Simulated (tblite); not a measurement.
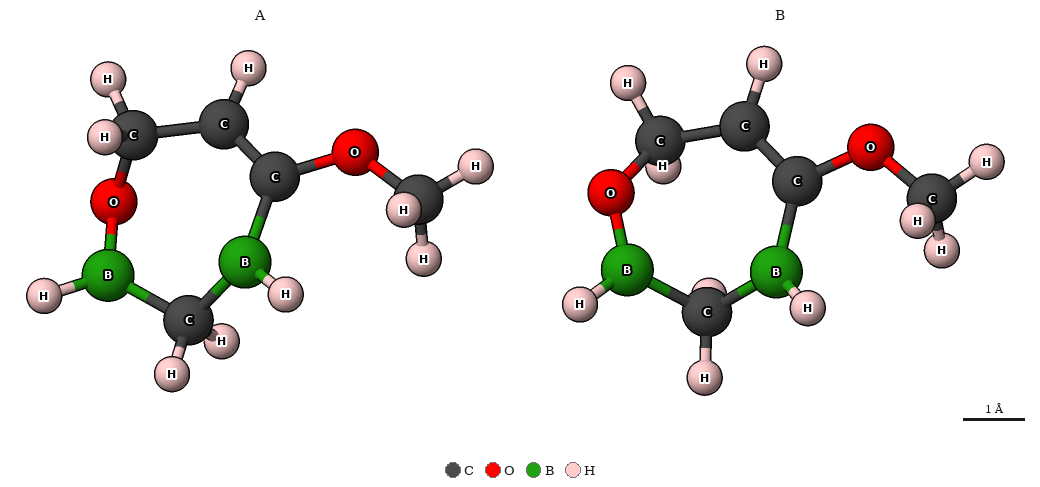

Two geometries of C₅H₁₀B₂O₂, drawn at one scale. One is the start of a relaxation, the other its converged end. A ball-and-stick model, seen at a tilt.

Level of theory: tblite, GFN2-xTB geometry optimisation, gas phase. 

Q: Which one is relaxed?

A: Structure B is the relaxed one. The energy falls by 33.9 kcal/mol in 133 geometry steps. The largest move after the best rigid fit is that of an H atom, 1.74 Å. By element the largest moves are H 1.74 Å, O 1.43 Å, B 0.79 Å, C 0.30 Å. Some distances before and after: B–O 1.467 → 1.323 Å, B–C 1.595 → 1.557 Å, C–O 1.440 → 1.404 Å, C–H 1.112 → 1.086 Å. Bond angles that change, for instance: C–O–B 108.9° → 124.2°, O–C–H 114.9° → 105.9°, B–C–B 111.3° → 102.9°. Among other motions, torsion angles change about C–O by about 150°, C–C by about 105°, B–O by about 85°. The run took 1.6 s on 1 thread of Arm Neoverse N1 (shared host).
